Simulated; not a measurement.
# alpha-Al2Se3 ferroelectric layer 3 layers, AB: dipole of the cell against applied field, fitted and tested on a withheld row

System: alpha-Al2Se3 ferroelectric layer 3 layers, AB, 9 Se and 6 Al in the cell. Cell as run: a = 3.738, b = 3.738, c = 43.076 Å, angles 90.0, 90.0, 120.0°, 15 atoms. From the study “3-layer alpha-Al2Se3 ferroelectric layer (AB) in a perpendicular field”.

Method: plane-wave DFT, PBE-D3(BJ), built-in PAW (set soft_1); response to a field along the normal, atoms held; PAW set soft_1. The program's warnings: vacuum below Fermi and xc potential rough in thin density. There is no gap over 0.03 eV, with or without the field. Spin-orbit coupling is left out.

Computed values, one withheld:

```csv
applied field (V/Å),dipole of the cell (e·Å)
-0.1,-0.4068
0,-0.2258
0.1,?
0.2,0.1367
0.3,0.3181
```

What dipole of the cell should the row at applied field = 0.1 V/Å hold? Fit a suitable law to the other rows.

**Law.** In a weak field the induced dipole is proportional to the field, so the points should lie on a straight line whose intercept is the permanent dipole. In symbols, p = c0 + c1 F, with dipole of the cell in e·Å.

**Fit.** Least squares on 4 rows: the means are 0.1 for F and -0.04445 for the value; the sums about the means are Sxx = 0.1 and Sxy = 0.18123. So c1 = Sxy/Sxx = 1.8123 and c0 = -0.04445 − c1 × 0.1 = -0.22568.

```csv
applied field (V/Å),computed,fit,computed − fit
-0.1,-0.4068,-0.40691,0.00011
0,-0.2258,-0.22568,-0.00012
0.2,0.1367,0.13678,-0.00008
0.3,0.3181,0.31801,0.00009
```

The slope, 1.81 e Å²/V, is the response of the cell; times 14.40 eV Å it is a polarisability volume α of 26.1 Å³. Over the cell's area of 12.1 Å², 4πα/A = 27.1 Å, which in a slab model is d (1 − 1/ε).

**Prediction.** At applied field = 0.1 V/Å the law predicts -0.04445 e·Å. The computed value is -0.0446 e·Å, 0.00015 below the prediction. The row lies between fitted rows, so this is an interpolation. The miss is 1.5 times the rms residual of the fit, 0.00010.

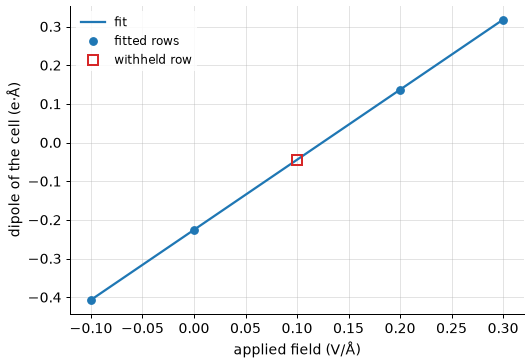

The rows, the fitted law and the withheld row.

Wall times in the study that this comes from, which may hold more runs than are used here (PBE-D3(BJ), Al2Se3, 15 atoms, k-mesh 12×12×1, cutoff 420 eV), all on 4 threads of Arm Neoverse V1, shared host:

| run | runs | wall time |
| --- | --- | --- |
| SCF, bands and DOS | 1 | 2.2 min |
| SCF and bands | 4 | 2 to 2.1 min each |

[Logs are printed without paths, hosts, clocks, repeated set-up lines and the standing remarks that a program may print on its own settings, such as how far it seeks lower states.]

[Hosts, paths, dates, database ids (printed as entryN), source tags and the programs' standing remarks are cut or masked in the printed files.]

[Maps of the electrostatic potential energy from the program leave out the sawtooth potential of an applied field or a dipole correction, so their vacuum need not be flat; planar profiles and work functions include it.]
